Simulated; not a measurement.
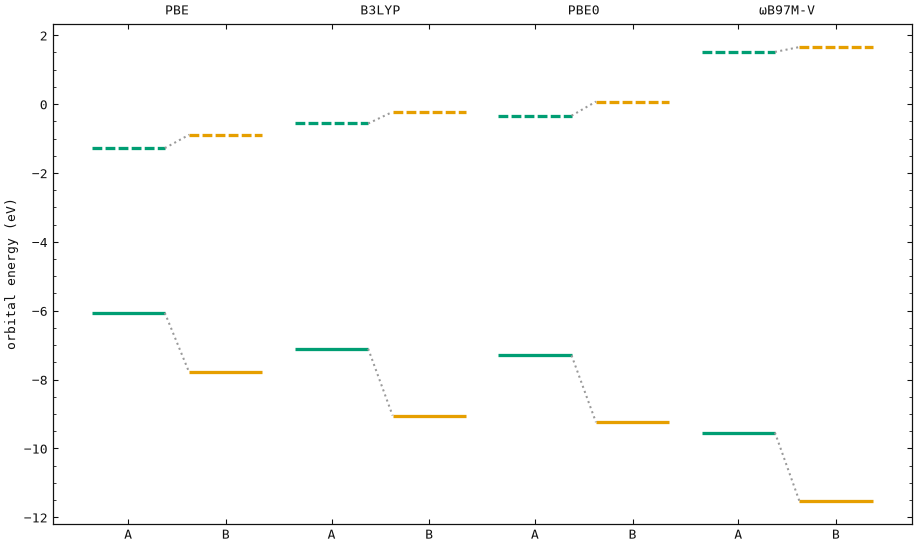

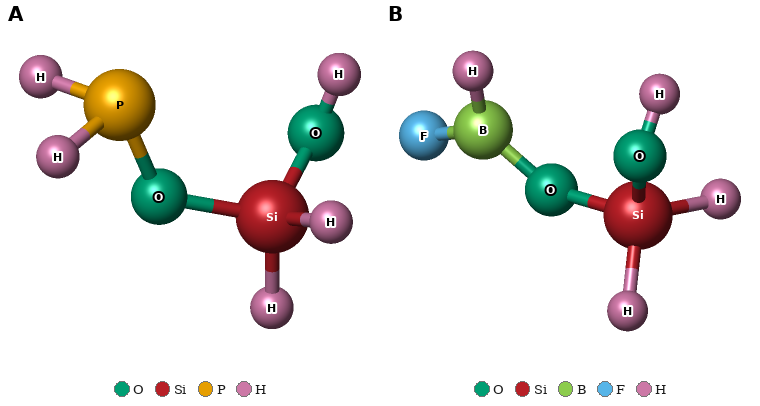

One change: A, SiPH₅O₂ (SMILES O[SiH2]OP), becomes B, BSiH₄O₂F (SMILES O[SiH2]OBF). PH₂ on O is replaced by BHF (bound through B). HOMO (solid) and LUMO (dashed) computed in def2-TZVPP at PBE0-D4/def2-TZVP geometries, both minima by their frequencies, gas phase. Empty levels above zero depend strongly on the basis.

What does the change do to HOMO and LUMO?

Answer. PBE: the HOMO falls by 1.73 eV, the LUMO rises by 0.39 eV, and the separation goes from 4.78 to 6.91 eV. B3LYP: the HOMO falls by 1.94 eV, the LUMO rises by 0.34 eV, and the separation goes from 6.54 to 8.82 eV. PBE0: the HOMO falls by 1.94 eV, the LUMO rises by 0.41 eV, and the separation goes from 6.96 to 9.32 eV. ωB97M-V: the HOMO falls by 1.98 eV, the LUMO rises by 0.14 eV, and the separation goes from 11.06 to 13.18 eV.

Do the functionals agree on the effect?

Answer. They agree on the direction for both levels; the HOMO shift lies between −1.98 and −1.73 eV and the LUMO shift between 0.14 and 0.41 eV, while the separations themselves differ by up to 6.3 eV between functionals.

Caveats: one conformer of each flexible molecule.
